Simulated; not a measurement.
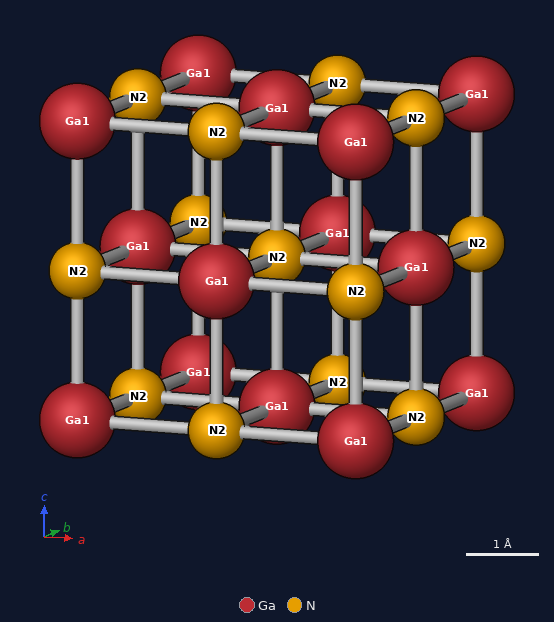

*The structure (ball-and-stick view of the cell 4 times as large as that of the calculation, set on its symmetry axes, seen slightly off an axis; atoms are numbered from 1 in the order of the input). An atom can appear more than once, as a periodic image.*

Near neighbours in the periodic cell (some may lie outside the picture): Ga has 6 N at 2.11 Å; N has 6 Ga at 2.11 Å.

Run report: GaN, single-point calculation

The run: single-point calculation of GaN (Fm-3m, 2 atoms in the cell). Method and program: independent-particle optics of PBE with spin-orbit coupling bands, plane waves, PAW.

The structure was built on a prototype by a generator. The geometry comes from this level: r2SCAN. Figures and captions count atoms from 1; the log counts them from 0 in places.

### Input file
```yaml
crystal:
  lattice:
    - [0.0, 2.108515235, 2.108515235]
    - [2.108515235, 0.0, 2.108515235]
    - [2.108515235, 2.108515235, 0.0]
  atoms:
    - { symbol: Ga, position: [0.0, 0.0, 0.0] }
    - { symbol: "N", position: [0.5, 0.5, 0.5] }
kpoints:
  mp_grid: { grid: [6, 6, 6] }
hamiltonian:
  xc: pbe
scf:
  occupations: { method: fermi_dirac, width: 0.02 }
  n_extra_bands: 24
magnetization:
  noncollinear: true
  spin_orbit: true
output:
  optics: { e_range: [0, 12], de: 0.05, sigma: 0.1, bands: scf }
  write_density: true
  write_potential: true
  elf: true
  volumetric_format: npy
```

Launched with:
```bash
dft run input.yaml --threads 4 --pin off --max-ram 3686MiB --backend cpu --events-out ev --progress --plain --runs-dir out
```

### Output
```
scf.n_extra_bands = 24 over 18 filled bands (N_el = 18.0): the run solves 42 bands
Engine: dft, aarch64-unknown-linux-gnu
Pseudopotentials: kind: paw_fr
Pseudopotential: Ga, paw_fr, valence charge 13, recommended cutoff 420 eV (normal), Ga.paw#standard-fr
Pseudopotential: N, paw_fr, valence charge 5, recommended cutoff 420 eV (normal), N.paw#standard-fr
Functional definition: PBE
  parameter kappa = 0.804
  parameter beta = 0.06672455060314922
  exchange = pbe_x(kappa = kappa, mu = beta*pi^2/3)
  correlation = pbe_c(beta = beta)
non-collinear run that drives no moment, with spin-orbit: no starting moment large enough to seed its density (crystal.atoms[].spin), no starting occupations that ask for one, no magnetisation constraint and no magnetic field, so the semilocal B_xc is pinned to zero
Crystal: 2 atoms, lattice volume = 18.748 Å³
Basis set: ecut = 420 eV, 339 PW (Γ)
Bands: 42, of which v1, the nominal top of the filled ones, is band 18 counted from 1 (17 counted from 0)
Symmetry: 48 space group operations + 48 with time reversal
Magnetic group: BNS 225.117 (UNI 1619), of the structure as read, at distance tolerance 2.7e-5 Å
k-points: 16 of 216
Projection manifold: j_resolved (fully-relativistic pseudo-atomic orbitals)
Non-local potential: Ga, projectors of the file, l = 0: 2, l = 1: 4, l = 2: 6, l = 3: 2
Non-local potential: N, projectors of the file, l = 0: 2, l = 1: 4, l = 2: 2
PAW form: soft (Blöchl's): semilocal exchange-correlation on the pseudo side does not see the compensation charge
PAW one-centre angular grid: Ga, 590 points (default); XC on 64 Gauss nodes
PAW one-centre angular grid: N, 110 points (default); XC on 64 Gauss nodes
Initial density: superposition of atomic densities (chi_scale 0.1, normalization cell, long waves kept (reshape's long-wave potential 0.00 eV rms))
Initial wavefunctions: pseudopotential atomic-orbital guess
Functional: x = pbe(κ = 0.804, μ = 0.2195149727645171), c = pbe(β = 0.06672455060314922)
SCF iter   1: F=—  HF=-4167.547102 eV  |F-HF|=—  |Δ(HF+E_count)|=         —  Δρ=1.13e-1  dr2=1.90e0  dr2_m=0.00e0 (ungated)  ethr=3.10e-3  |M|=0.00e0 ∫|m|=0.00e0 μB  |m|>n=0.0e0 m-floor=0.0e0 τ_xc=0.0e0  β_m=0.30  ⟨swp⟩=5.6  Hψ=2042  notcnv=0  defer=108
preconditioner: auto → none  [insulator: Δε(μ)=1.978 eV  Ē_g=31.226 eV  σ=0.020 eV  W_gap=1.00  n_scr=8 (ndim 8)  ℏωp=36.4 eV  f_vac=0.000  D(μ)=0.00/eV (n_scr^D=0)  ε∞_Penn≈2.4]
SCF iter   2: F=—  HF=-4167.052710 eV  |F-HF|=—  |Δ(HF+E_count)|=   4.94e-1  Δρ=5.54e-2  dr2=2.26e-1  dr2_m=0.00e0 (ungated)  ethr=3.10e-3  |M|=0.00e0 ∫|m|=0.00e0 μB  |m|>n=0.0e0 m-floor=0.0e0 τ_xc=0.0e0  β_m=0.36  ⟨swp⟩=2.1  Hψ=462  notcnv=0  defer=266
SCF iter   3: F=—  HF=-4167.016665 eV  |F-HF|=—  |Δ(HF+E_count)|=   3.60e-2  Δρ=2.66e-2  dr2=4.35e-2  dr2_m=0.00e0 (ungated)  ethr=1.26e-3  |M|=0.00e0 ∫|m|=0.00e0 μB  |m|>n=0.0e0 m-floor=0.0e0 τ_xc=0.0e0  β_m=0.54  ⟨swp⟩=2.2  Hψ=275  notcnv=0  defer=268
SCF iter   4: F=—  HF=-4167.013500 eV  |F-HF|=—  |Δ(HF+E_count)|=   3.17e-3  Δρ=4.07e-3  dr2=1.32e-3  dr2_m=0.00e0 (ungated)  ethr=2.42e-4  |M|=0.00e0 ∫|m|=0.00e0 μB  |m|>n=0.0e0 m-floor=0.0e0 τ_xc=0.0e0  β_m=0.49  ⟨swp⟩=2.1  Hψ=269  notcnv=0  defer=268
SCF iter   5: F=—  HF=-4167.012962 eV  |F-HF|=—  |Δ(HF+E_count)|=   5.38e-4  Δρ=5.29e-4  dr2=1.93e-5  dr2_m=0.00e0 (ungated)  ethr=7.31e-6  |M|=0.00e0 ∫|m|=0.00e0 μB  |m|>n=0.0e0 m-floor=0.0e0 τ_xc=0.0e0  β_m=0.75  ⟨swp⟩=2.0  Hψ=399  notcnv=0  defer=268
SCF iter   6: F=—  HF=-4167.012977 eV  |F-HF|=—  |Δ(HF+E_count)|=   1.54e-5  Δρ=1.08e-4  dr2=9.43e-7  dr2_m=0.00e0 (ungated)  ethr=1.07e-7  |M|=0.00e0 ∫|m|=0.00e0 μB  |m|>n=0.0e0 m-floor=0.0e0 τ_xc=0.0e0  β_m=0.87  ⟨swp⟩=2.8  Hψ=367  notcnv=0  defer=268
SCF iter   7: F=—  HF=-4167.012978 eV  |F-HF|=—  |Δ(HF+E_count)|=   1.12e-6  Δρ=3.62e-6  dr2=1.00e-9  dr2_m=0.00e0 (ungated)  ethr=5.24e-9  |M|=0.00e0 ∫|m|=0.00e0 μB  |m|>n=0.0e0 m-floor=0.0e0 τ_xc=0.0e0  β_m=0.94  ⟨swp⟩=2.3  Hψ=398  notcnv=0  defer=268
SCF iter   8: F=—  HF=-4167.012978 eV  |F-HF|=—  |Δ(HF+E_count)|=  3.81e-10  Δρ=3.13e-7  dr2=8.77e-12  dr2_m=0.00e0 (ungated)  ethr=1.00e-12  |M|=0.00e0 ∫|m|=0.00e0 μB  |m|>n=0.0e0 m-floor=0.0e0 τ_xc=0.0e0  β_m=0.97  ⟨swp⟩=7.6  Hψ=1815  notcnv=0
SCF iter   9: F=-4167.012978 eV  HF=-4167.012978 eV  |F-HF|=1.82e-12  |Δ(HF+E_count)|=  4.55e-12  Δρ=2.52e-8  dr2=9.75e-14  dr2_m=0.00e0 (ungated)  ethr=1.00e-12  |M|=0.00e0 ∫|m|=0.00e0 μB  |m|>n=0.0e0 m-floor=0.0e0 τ_xc=0.0e0  ⟨swp⟩=3.0  Hψ=635  notcnv=0
SCF 1 converged in 9 iterations: F = -4167.012978 eV  dr2 = 9.75e-14
  greatest PAW one-centre occupation: 0.997 electrons in one spin orbital (limit 2), on the Ga atom at site 0 (counted from 0), in its partial waves of l = 2
Optics k sum: 0 of 16 k-points
Optics k sum: 1 of 16 k-points
Optics k sum: 2 of 16 k-points
Optics k sum: 3 of 16 k-points
Optics k sum: 4 of 16 k-points
Optics k sum: 5 of 16 k-points
Optics k sum: 6 of 16 k-points
Optics k sum: 7 of 16 k-points
Optics k sum: 8 of 16 k-points
Optics k sum: 9 of 16 k-points
Optics k sum: 10 of 16 k-points
Optics k sum: 11 of 16 k-points
Optics k sum: 12 of 16 k-points
Optics k sum: 13 of 16 k-points
Optics k sum: 14 of 16 k-points
Optics k sum: 15 of 16 k-points
Optics k sum: 16 of 16 k-points
Optics k sum: 0 of 16 k-points
Optics k sum: 1 of 16 k-points
Optics k sum: 2 of 16 k-points
Optics k sum: 3 of 16 k-points
Optics k sum: 4 of 16 k-points
Optics k sum: 5 of 16 k-points
Optics k sum: 6 of 16 k-points
Optics k sum: 7 of 16 k-points
Optics k sum: 8 of 16 k-points
Optics k sum: 9 of 16 k-points
Optics k sum: 10 of 16 k-points
Optics k sum: 11 of 16 k-points
Optics k sum: 12 of 16 k-points
Optics k sum: 13 of 16 k-points
Optics k sum: 14 of 16 k-points
Optics k sum: 15 of 16 k-points
Optics k sum: 16 of 16 k-points
SCF converged after 9 iterations
Magnetization: |M| = 0.0000 μB,  M = (+0.0000, +0.0000, +0.0000) μB
Absolute magnetization: 0.0000 μB (∫|m|)
  site 0: m = (+0.0000, +0.0000, +0.0000) μB, |m| = 0.0000 μB  (R = 0.87 Å)
  site 1: m = (+0.0000, +0.0000, +0.0000) μB, |m| = 0.0000 μB  (R = 0.87 Å)
Free energy (F): -4167.012978 eV
Harris-Foulkes:  -4167.012978 eV  (|F-HF|=1.82e-12)
Internal energy: -4167.012978 eV  (E = F + TS)
E sigma→0 (E₀):  -4167.012978 eV
Fermi energy:    13.644988 eV
--- Per-component energies (eV) ---
  E_band       = 49.552452
  E_kinetic    = 248.686886
  E_local      = -1661.019953  (includes V_loc(G=0)·N_el)
  E_nonlocal   = 477.435484
  E_hartree    = 781.417081
  E_xc         = -128.688170
  E_vxc        = -134.249062  (∫ρ·V_xc dr)
  E_paw        = -2124.377285  (= ΣΔE_a)
  E_vpaw       = -444.134950  (= ΣTr[D̂ρ^β])
  E_aug_tail   = -0.000124  (compensation charges beyond the density's cutoff)
  E_ewald      = -1760.466897
  E_smearing   = -0.000000  (= −TS)
  E_closure    = 0.000000  (closes the sum)
  Σ components = -4167.012978   (vs F -4167.012978, Δ=0.00e0)
--- Band table (eV; the first three rows and the last of 16) ---
  k-point 0: bands = ["-4.0567", "-4.0567", "-0.9951", "-0.9951", "-0.9951", "-0.9951", "-0.5765", "-0.5765", "-0.5125", "-0.5125", "-0.5125", "-0.5125", "12.7561", "12.7561", "12.8086", "12.8086", "12.8086", "12.8086", "15.6171", "15.6171", "27.9441", "27.9441", "27.9441", "27.9441", "27.9858", "27.9858", "28.8855", "28.8855", "29.3750", "29.3750", "29.3750", "29.3750", "29.3967", "29.3967", "34.4827", "34.4827", "34.4827", "34.4827", "41.5733", "41.5733", "50.2795", "50.2795"]
  k-point 1: bands = ["-3.5210", "-3.5210", "-1.0110", "-1.0110", "-0.9912", "-0.9912", "-0.5749", "-0.5749", "-0.5479", "-0.5479", "-0.5037", "-0.5037", "10.2751", "10.2751", "12.8412", "12.8412", "12.8669", "12.8669", "17.4730", "17.4730", "24.1288", "24.1288", "25.9916", "25.9916", "26.1935", "26.1935", "28.8995", "28.8995", "29.8104", "29.8104", "29.8289", "29.8289", "34.9385", "34.9385", "37.7802", "37.7802", "37.8577", "37.8577", "43.0892", "43.0892", "49.2718", "49.2718"]
  k-point 2: bands = ["-2.1110", "-2.1110", "-1.0708", "-1.0708", "-1.0013", "-1.0013", "-0.6754", "-0.6754", "-0.4933", "-0.4933", "-0.4550", "-0.4550", "6.8481", "6.8481", "13.0231", "13.0231", "13.0298", "13.0298", "18.3355", "18.3355", "22.6745", "22.6745", "23.3639", "23.3639", "23.5782", "23.5782", "28.9798", "28.9798", "32.7636", "32.7636", "32.7724", "32.7724", "39.3779", "39.3779", "41.7314", "41.7314", "41.8087", "41.8087", "45.1701", "45.1701", "46.7257", "46.7257"]
  k-point 15: bands = ["-2.2851", "-2.2851", "-1.0232", "-1.0232", "-0.6710", "-0.6710", "-0.5507", "-0.5507", "-0.3821", "-0.3821", "2.1315", "2.1315", "6.9966", "6.9966", "8.9442", "8.9442", "8.9792", "8.9792", "17.1106", "17.1106", "22.5773", "22.5773", "24.5451", "24.5451", "24.7181", "24.7181", "29.6279", "29.6279", "35.0352", "35.0352", "40.6037", "40.6037", "42.5357", "42.5357", "43.7821", "43.7821", "44.4000", "44.4000", "45.9625", "45.9625", "47.3350", "47.3350"]
```

### File v_z.tsv
```
# z_ang	v_es[eV]	v_tot[eV]	b_x[eV]	b_y[eV]	b_z[eV]
# format = dft-planar-average/11
# xc	pbe
# density_cutoff_ev	1680
# datasets	Ga=:simpson_from_first_knot:soft	N=:simpson_from_first_knot:soft
# lattice	0.000000000	2.108515235	2.108515235
# lattice	2.108515235	0.000000000	2.108515235
# lattice	2.108515235	2.108515235	0.000000000
# sites	2
# site	31	0.000000000	0.000000000	0.000000000
# site	7	2.108515235	2.108515235	2.108515235
0.000000	5.482022e0	-6.664519e0	0.000000e0	0.000000e0	0.000000e0
0.149095	5.607316e0	-6.530296e0	0.000000e0	0.000000e0	0.000000e0
0.298189	5.964357e0	-6.144507e0	0.000000e0	0.000000e0	0.000000e0
0.447284	6.551937e0	-5.513531e0	0.000000e0	0.000000e0	0.000000e0
0.596378	7.201755e0	-4.833688e0	0.000000e0	0.000000e0	0.000000e0
0.745473	7.513332e0	-4.556700e0	0.000000e0	0.000000e0	0.000000e0
0.894567	7.394139e0	-4.801119e0	0.000000e0	0.000000e0	0.000000e0
1.043662	6.949359e0	-5.413389e0	0.000000e0	0.000000e0	0.000000e0
1.192756	6.261020e0	-6.247343e0	0.000000e0	0.000000e0	0.000000e0
1.341851	5.585846e0	-7.024722e0	0.000000e0	0.000000e0	0.000000e0
1.490945	5.309035e0	-7.341421e0	0.000000e0	0.000000e0	0.000000e0
1.640040	5.585846e0	-7.024722e0	0.000000e0	0.000000e0	0.000000e0
1.789135	6.261020e0	-6.247343e0	0.000000e0	0.000000e0	0.000000e0
1.938229	6.949359e0	-5.413389e0	0.000000e0	0.000000e0	0.000000e0
2.087324	7.394139e0	-4.801119e0	0.000000e0	0.000000e0	0.000000e0
2.236418	7.513332e0	-4.556700e0	0.000000e0	0.000000e0	0.000000e0
2.385513	7.201755e0	-4.833688e0	0.000000e0	0.000000e0	0.000000e0
2.534607	6.551937e0	-5.513531e0	0.000000e0	0.000000e0	0.000000e0
2.683702	5.964357e0	-6.144507e0	0.000000e0	0.000000e0	0.000000e0
2.832796	5.607316e0	-6.530296e0	0.000000e0	0.000000e0	0.000000e0
```

### File optics_head.txt
```
# E[eV]	eps2_xx	eps2_yy	eps2_zz	eps2_xy	eps2_xz	eps2_yz	eps1_xx	eps1_yy	eps1_zz	eps1_xy	eps1_xz	eps1_yz	loss_summed_bands_xx	loss_summed_bands_yy	loss_summed_bands_zz
# format = dft-optics/6
# eps_inf(xx yy zz) = 8.109044 8.109044 8.109044
# eps_inf_bands = summed_by_request
# eps_inf_summed_bands(xx yy zz) = 8.109044 8.109044 8.109044
# k_sum = mesh_cells
# eps2_relative_error = 0.0044
# eps_inf_relative_error = 0.0037
# f_sum_n_eff(xx yy zz) = 8.059006 8.059006 8.059006 of n_electrons = 18.000000
# f_sum_n_eff_momentum_only(xx yy zz) = 7.468656 7.468656 7.468656
# loss_f_sum_n_eff(xx yy zz) = 8.060297 8.060297 8.060297
# perfect_screening_sum(xx yy zz) = 0.876681 0.876681 0.876681
# perfect_screening_sum_on_rows(xx yy zz) = 0.876681 0.876681 0.876681
# the maxima of the summed bands' own loss function (the loss_summed_bands columns) are measured between the rows too: peak_sampling_summed_bands says what part of their heights the rows count for, and missed_extrema_summed_bands lists those of which they count for under four fifths, the half width
# peak_sampling_summed_bands_xx(least_part_sampled least_sampled_at_ev n_extrema n_missed) = 9.976365e-1 3.473118020070003 9 0
# peak_sampling_summed_bands_yy(least_part_sampled least_sampled_at_ev n_extrema n_missed) = 9.976365e-1 3.4731180200700202 9 0
# peak_sampling_summed_bands_zz(least_part_sampled least_sampled_at_ev n_extrema n_missed) = 9.976365e-1 3.4731180200699923 9 0
# n_bands = 42
# the loss_summed_bands columns' heights are not shown to be converged in n_bands (the SCF's count)
# valid_up_to_ev = 29.933634
# least_direct_gap_ev = 2.808494e0 at k(fractional) = 0.000000 0.000000 0.000000, k_point = 0, channel = 0, bands = 17 18 (counted from 0)
# evaluated_top_ev = 55.050000
# all_electron_strengths = true
```

### Key numbers

```tsv
quantity	value
outcome	converged
space group (tolerance 0.01 Å)	Fm-3m (225)
electrons treated	18
free energy	−4167.0130 eV
Fermi energy	13.645 eV
band gap	0.63 eV
net moment of the cell	0.00 μB
integrated absolute moment	0.00 μB
hardware	4 threads of Arm Neoverse V2, 24 GiB of memory available, shared host
wall time	4.3 s (CPU time 16 s)
peak memory	0.62 GiB
```
